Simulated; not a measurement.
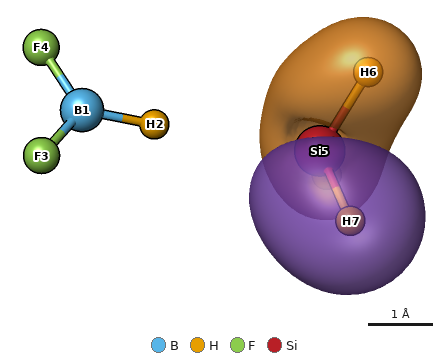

*BF₂H···H₃Si (doublet). The HOMO−1 (α) at ±0.1 Å⁻³ᐟ² (orange and purple are the two phases), seen at an oblique angle.*

Not at a stationary point (largest force 0.5 eV/Å).

Computed with an electronic-structure code, UHF/6-31G*.

```xyz
8

B    -0.0018    0.0142   -0.2888
H    -0.0035    0.0551    0.8984
F     1.1203   -0.0201   -0.9589
F    -1.1221   -0.0210   -0.9619
Si    0.0045   -0.0101    3.5735
H    -0.7571   -1.1860    4.0446
H     1.4018   -0.0723    4.0510
H    -0.6420    1.2403    4.0243
```

**Where does this orbital lie, and at what energy?**

It lies mainly on Si5 (about 45 %), H7 (about 35 %), H6 (about 10 %) and H8 (about 10 %). Its energy is −13.45 eV.

Timing: the run behind this (8 atoms in its input) took 11 s (wall time) on one thread of Arm Neoverse V2, with a peak memory of 0.14 GiB. The host was shared with other jobs. The program was a development build.
